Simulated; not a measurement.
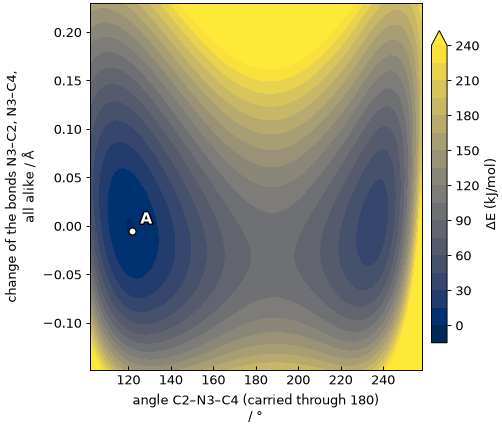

C2H4FNO2, SMILES OC=NC(O)F. Coordinates scanned: (1) angle C2–N3–C4 (carried through 180); (2) change of the bonds N3–C2, N3–C4, all alike. Nothing is relaxed (all other coordinates rigid). The scan uses an 11 × 11 grid. Points are written as (first, second). Energies are in kJ/mol, from the relaxed molecule at the same level. These are results of RKS PBE-D4/def2-SVP, not measurements.

Drawn: filled contours, one colour for all values above the top of the scale, the point A. Between grid points the surface is interpolated.

Q: Find the lowest pass out of the well at A.

A: The easiest path leads from the well at about (120°, 0.00 Å) to the well at about (235°, 0.00 Å), about 36 kJ/mol higher. Its highest point lies about 94 kJ/mol above the bottom of the first well on the interpolated surface, at about (190°, −0.03 Å). Seen from the upper well the barrier is about 59 kJ/mol. The start is the relaxed structure and all else is held, so a fully relaxed path at this level can only be lower.

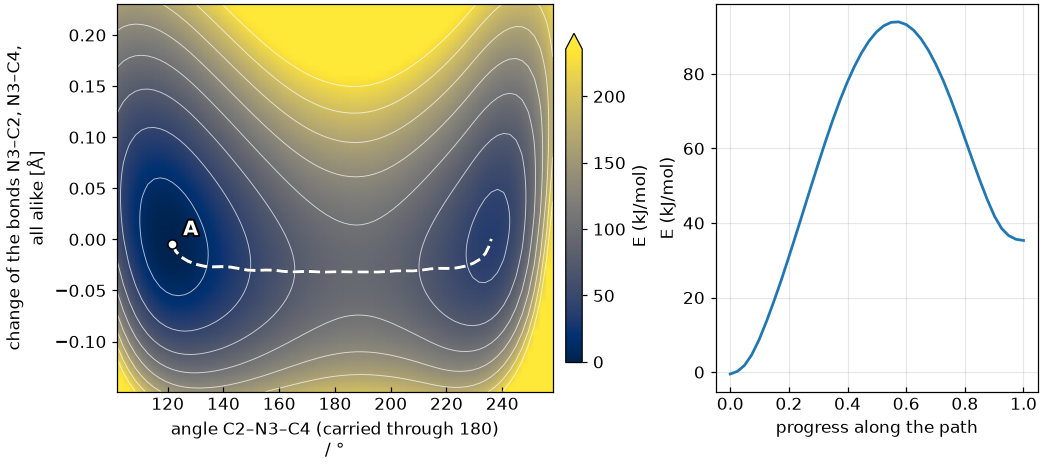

In the figure: a smooth colour map with a few white contour lines, a line along the lowest path, one colour for all values above the top of the scale, the energy along the path at the right. Between grid points the surface is interpolated.

The run behind this (10 atoms in its input) took 9.5 min of wall time on one thread of Arm Neoverse V2. The command was `dft run input.yaml --threads 1 --pin off --max-ram 2560MiB --backend cpu --events-out ev --progress --plain --runs-dir out`. The host was shared with other jobs. The program was a development build.
